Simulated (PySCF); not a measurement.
# C6H10OSi (SMILES C[SiH2]c1ccc(C)o1): what the fields show

Input

```
{"job": {"kind": "uv", "xc": "CAM-B3LYP", "basis": "def2-SVPD", "nstates": 8, "ntriplets": 3}, "charge": 0, "multiplicity": 1}
C     -2.702068    -1.283613     0.357588
Si    -2.127503     0.130646    -0.771134
C     -0.372168     0.595744    -0.311772
C      0.240667     1.785007    -0.026971
C      1.597698     1.496239     0.239096
C      1.732495     0.144872     0.098684
C      2.910517    -0.750335     0.253698
O      0.547865    -0.401913    -0.233550
H     -3.706397    -1.608139     0.101148
H     -2.044143    -2.144264     0.272318
H     -2.709365    -0.979881     1.401179
H     -2.176576    -0.304911    -2.174065
H     -2.957761     1.326107    -0.586890
H     -0.229904     2.746965    -0.009987
H      2.369406     2.191955     0.500939
H      3.123563    -1.267195    -0.681898
H      3.778807    -0.166358     0.544138
H      2.716108    -1.504610     1.015823
```

Launched as:

```sh
OMP_NUM_THREADS=1 python probes_run.py task.json out
```

Geometry: GFN2-xTB.

All numbers below come from CAM-B3LYP/def2-SVPD, SCF density, gas phase in PySCF.

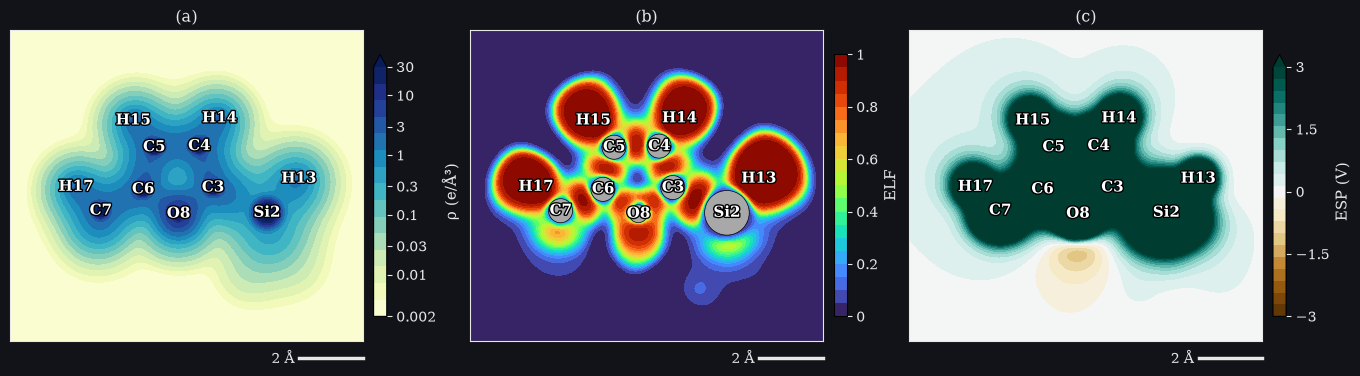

Figure 1. (a) electron density; (b) electron localisation function; (c) molecular electrostatic potential on the plane of atoms C4, C3 and O8. Grey discs cover the atomic cores in the ELF map.

Describe what can be read from this map.

The section cuts through Si, C, O and H sites.
C–O (1.35 Å): ρ at the midpoint is about 2.4 e/Å³; the ELF peaks at about 0.90 between the atoms; a shared but strongly polarised pair.
C–C (1.37 Å): ρ is about 2.2 e/Å³ halfway; the ELF peaks at about 0.95 between the atoms (localised, covalent bonding).
C–Si (1.87 Å): ρ at the midpoint is about 0.97 e/Å³; the ELF peaks at about 1 between the atoms: a shared electron pair.
C–H (1.07 Å): ρ at the midpoint is about 2 e/Å³; the ELF climbs to about 1 towards the hydrogen, as it does in any bond to H; a covalent bond by its length.
C–C (1.41 Å): the density is about 2 e/Å³ at the midpoint; the ELF peaks at about 0.95 between the atoms, as expected for a covalent bond.
The ELF also peaks beside O8, away from the bonds: lone-pair regions.
In this plane, outside the dense part of the molecule, the potential is most negative (−1.2 V) near O8.

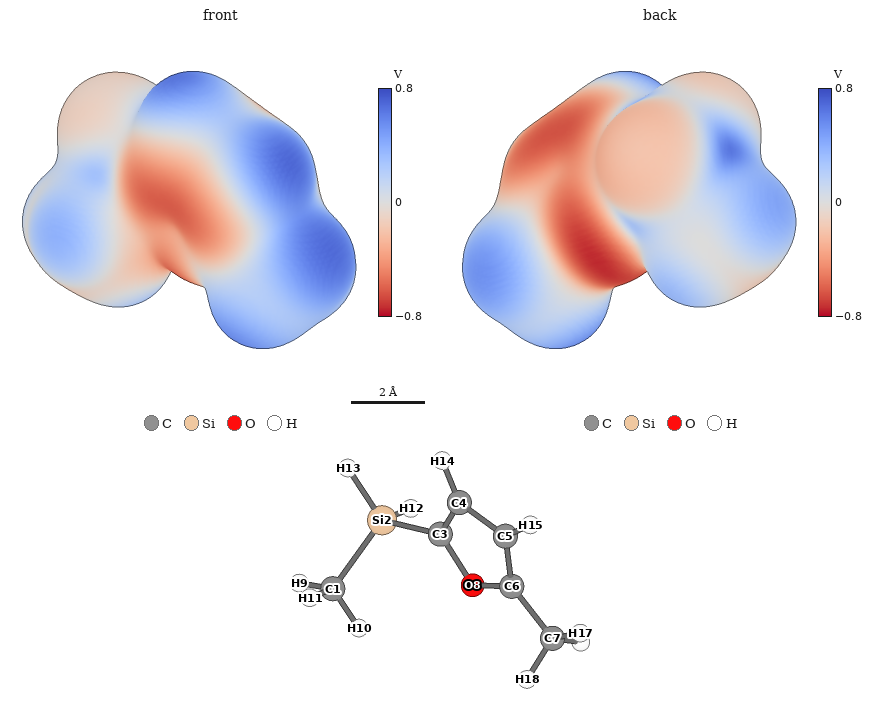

Figure 2. The electrostatic potential painted on the density surface at 0.001 e/bohr³, seen from the front and from behind; the colour scale runs from red (negative) to blue (positive). The bare structure is drawn below in the same view.

Describe the electrostatic potential map.

The most negative region (about −0.7 V) lies over O8, the most positive (about +0.7 V) over H15 and H17.

What dipole moment does the calculation give?

Its dipole moment is 1.00 D.

The TDDFT CAM-B3LYP/def2-SVPD run behind this (18 atoms in its input) took 2.1 min of wall time on one thread of Arm Neoverse N1, with a peak memory of 1.2 GiB. The host was shared with other jobs, which can slow a run.
